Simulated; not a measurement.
# Calculations on C2H6FNS

### Relaxation

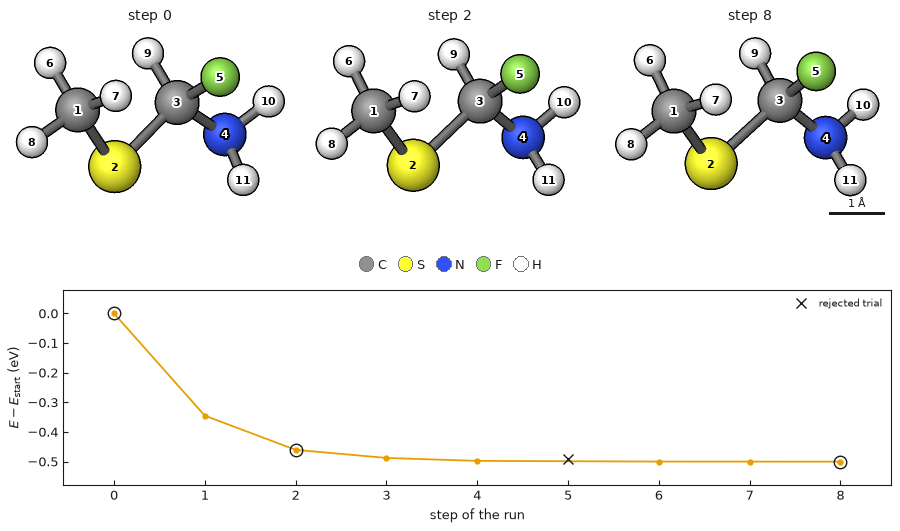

Frames of a relaxation of C₂H₆FNS, marked on the history of the run. Style: ball-and-stick. Shown from a free direction.

The run was meant to prepare an end point of a later path (hydrogen shift) calculation, from a guessed geometry; whether the relaxed structure still is that end point isn't judged here.

Level of theory: RKS r2SCAN-D4/def2-SVP.

The input:
```yaml
crystal:
  periodic: [false, false, false]
  atoms:
    - { symbol: C, position_ang: [-1.2681, 1.2408, 0.5375] }
    - { symbol: S, position_ang: [-0.3509, 0.7515, -0.9029] }
    - { symbol: C, position_ang: [0.6874, -0.4182, -0.0748] }
    - { symbol: "N", position_ang: [1.5528, -1.1547, -1.0347] }
    - { symbol: F, position_ang: [-0.0301, -1.3329, 0.59] }
    - { symbol: H, position_ang: [-0.665, 1.7244, 1.2934] }
    - { symbol: H, position_ang: [-1.8539, 0.4488, 0.945] }
    - { symbol: H, position_ang: [-1.9874, 2.0732, 0.2051] }
    - { symbol: H, position_ang: [1.3835, 0.1012, 0.6931] }
    - { symbol: H, position_ang: [1.8063, -2.0029, -0.5344] }
    - { symbol: H, position_ang: [0.7908, -1.4882, -1.6967] }
basis:
  gaussian: { orbitals: def2-SVP }
hamiltonian:
  xc: r2scan
  dispersion: d4
relax:
  f_tol: 0.02
  max_steps: 50
output:
  orbitals: {}
```

Run as
```bash
dft run input.yaml --threads 2 --pin off --max-ram 3072MiB --backend cpu --events-out ev --progress --plain --runs-dir out
```

**What happens along the run?**

The energy falls by 0.500 eV in 7 accepted moves (8 points after the start). The largest force component goes from 3.9 to 0.015 eV/Å. The line search rejected the trial step at point 5 of the run, counted from 0. The largest move after the best rigid fit is that of H10, 0.30 Å. By element the largest moves are H 0.30 Å, F 0.18 Å, N 0.15 Å, S 0.11 Å, C 0.08 Å. Some distances before and after: C3–N4 1.488 → 1.401 Å, C3–F5 1.339 → 1.411 Å, C3–H9 1.159 → 1.104 Å, S2–C3 1.770 → 1.820 Å. Among the angles between lasting bonds that change: C3–N4–H11 98.1° → 111.6°, C3–N4–H10 103.9° → 112.2°, H10–N4–H11 102.9° → 109.9°. From step 0 to 2: H10 moves most (0.20 Å), energy −0.460 eV. From step 2 to 8: H10 moves most (0.10 Å), energy −0.040 eV.

```json
{"step": "0", "E − E(0), eV": "0.0000", "largest force component, eV/Å": "3.8741", "note": ""}
{"step": "1", "E − E(0), eV": "-0.3449", "largest force component, eV/Å": "1.7965", "note": ""}
{"step": "2", "E − E(0), eV": "-0.4603", "largest force component, eV/Å": "0.8728", "note": ""}
{"step": "3", "E − E(0), eV": "-0.4876", "largest force component, eV/Å": "0.4383", "note": ""}
{"step": "4", "E − E(0), eV": "-0.4975", "largest force component, eV/Å": "0.1905", "note": ""}
{"step": "5", "E − E(0), eV": "-0.4902", "largest force component, eV/Å": "0.4325", "note": "rejected"}
{"step": "6", "E − E(0), eV": "-0.4998", "largest force component, eV/Å": "0.0423", "note": ""}
{"step": "7", "E − E(0), eV": "-0.5000", "largest force component, eV/Å": "0.0263", "note": ""}
{"step": "8", "E − E(0), eV": "-0.5000", "largest force component, eV/Å": "0.0147", "note": ""}
```

### Relaxation

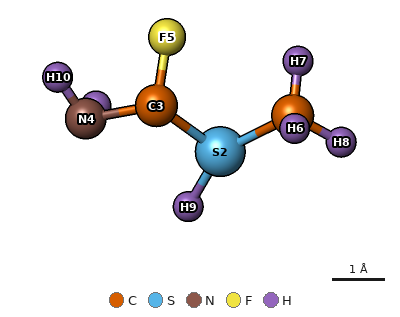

This is the input geometry for a relaxation of C$_{2}$H$_{6}$FNS. The picture is a ball-and-stick view, seen at a tilt.

The run was meant to prepare an end point of a later path (hydrogen shift) calculation, from a guessed geometry; whether the relaxed structure still is that end point isn't judged here.

Theory: RKS r2SCAN-D4/def2-SVP.

Input file:
```yaml
crystal:
  periodic: [false, false, false]
  atoms:
    - { symbol: C, position_ang: [-1.2681, 1.2408, 0.5375] }
    - { symbol: S, position_ang: [-0.3509, 0.7515, -0.9029] }
    - { symbol: C, position_ang: [0.6874, -0.4182, -0.0748] }
    - { symbol: "N", position_ang: [1.5528, -1.1547, -1.0347] }
    - { symbol: F, position_ang: [-0.0301, -1.3329, 0.59] }
    - { symbol: H, position_ang: [-0.665, 1.7244, 1.2934] }
    - { symbol: H, position_ang: [-1.8539, 0.4488, 0.945] }
    - { symbol: H, position_ang: [-1.9874, 2.0732, 0.2051] }
    - { symbol: H, position_ang: [0.23173, 1.05091, -2.11752] }
    - { symbol: H, position_ang: [1.8063, -2.0029, -0.5344] }
    - { symbol: H, position_ang: [0.7908, -1.4882, -1.6967] }
basis:
  gaussian: { orbitals: def2-SVP }
hamiltonian:
  xc: r2scan
  dispersion: d4
relax:
  f_tol: 0.02
  max_steps: 50
output:
  orbitals: {}
```

Launched with:
```bash
dft run input.yaml --threads 2 --pin off --max-ram 3072MiB --backend cpu --events-out ev --progress --plain --runs-dir out
```

> What does the optimiser find from here?

The atom that moves furthest after the best rigid fit is H11 (1.61 Å). By element the largest moves are H 1.61 Å, S 1.11 Å, F 0.80 Å, C 0.68 Å, N 0.53 Å. Among the contacts that change: S2–C3 1.770 → 3.305 Å, S2–N4 2.697 → 4.097 Å, C3–N4 1.488 → 1.319 Å, C1–H8 1.149 → 1.100 Å. Bonds break, among them: S2–C3 (1.77 → 3.30 Å). Bond angles that change, for instance: C1–S2–H9 150.7° → 95.4°, C3–N4–H11 98.1° → 123.2°, H10–N4–H11 102.9° → 118.2°. Among other motions, groups turn about C1–S2 by about 35°. The energy falls by 4.212 eV in 32 accepted moves (37 points after the start). Largest force component: 4.6 eV/Å at the start, 0.015 eV/Å at the end. The line search rejected the trial steps at points 13, 19, 20, 23, 29 of the run, counted from 0. The forces were under the threshold at step 21 (counted from 0), but the run went on from there. The run took 2 min on 2 threads of Intel(R) Xeon(R) Platinum 8488C (Sapphire Rapids), on a shared host, peak memory 0.24 GiB.

The structure at the end:

```xyz
11

C    -1.6413    1.4960    0.4147
S    -1.2237    1.2777   -1.3450
C     1.3016   -0.5862   -0.3099
N     1.5881   -1.6806   -0.9871
F     0.6537   -0.9747    0.8017
H    -1.3315    0.6200    1.0023
H    -2.7343    1.5975    0.4771
H    -1.1794    2.4028    0.8333
H     0.0875    0.9495   -1.1276
H     2.0761   -1.5888   -1.8719
H     1.3169   -2.6205   -0.6776
```

The end point in the same view:

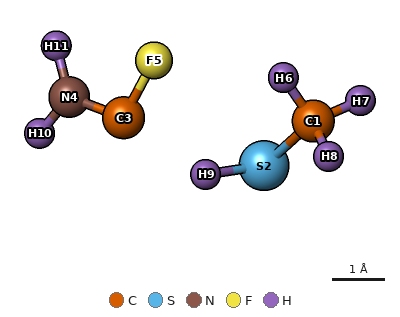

### Path

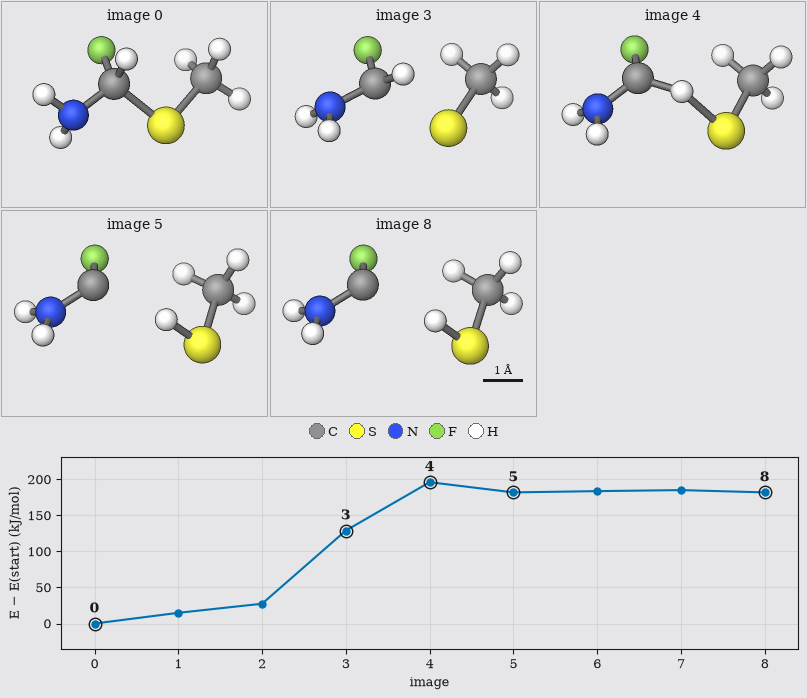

A search for the minimum-energy path of C2H6FNS by the nudged elastic band. Images are numbered from 0 (start) to 8 (end). Style: ball-and-stick. Shown at a tilt.

Theory: RKS r2SCAN-D4/def2-SVP. Run with 7 movable images; climbing image; force threshold 0.05 eV/Å; iteration limit 59; starting path through a guess of the saddle point.

> Read off the barrier and say what moves.

The energy climbs by 196.1 kJ/mol to image 4 and then falls by 14.2 kJ/mol, so the end point sits at +181.9 kJ/mol. The path has more than one stage, and so few images may leave a stage unresolved. Breaking: C–H (1.10 → 2.12 Å), C–S (1.82 → 3.30 Å). Forming: H–S (2.44 → 1.37 Å). The band converged in 23 iterations. The largest component of the band force went from 83 to 0.049 eV/Å. The climbing image converged on the top of the path. Its vibrational analysis gives one imaginary mode (389i cm⁻¹), as a transition state must have.

Cost: 6.7 min on 2 threads of Intel(R) Xeon(R) Platinum 8488C (Sapphire Rapids) (shared host), peak memory 0.18 GiB.
